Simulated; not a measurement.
# WSi₂As₄ monolayer from above and from the side

WSi₂As₄ monolayer; a = 3.564 Å in the plane. This is the relaxed structure, by PBE with D3(BJ) dispersion.

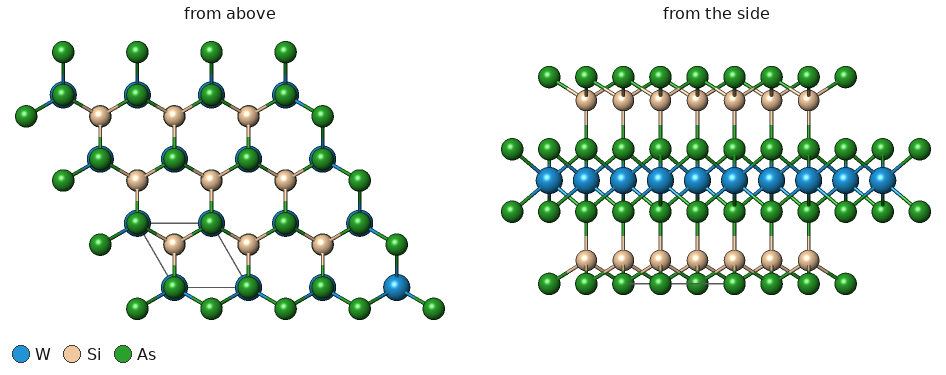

From bottom to top the planes hold As, Si, As, W, As, Si, As, and the layer measures 9.95 Å from the lowest to the highest nuclei. Each W has six As neighbours, 2.55 Å away, at the corners of a trigonal prism. Each Si has four As neighbours, 2.34–2.35 Å away. Seen from above, the lower neighbours of W hide right under the upper ones, as in any trigonal prism that stands upright.

Cost of the run (cell relaxation, PBE-D3(BJ), Si2As4W, 7 atoms, k-mesh 12×12×1, cutoff 420 eV): 92 s of wall time on 4 threads of Arm Neoverse V2, shared host.
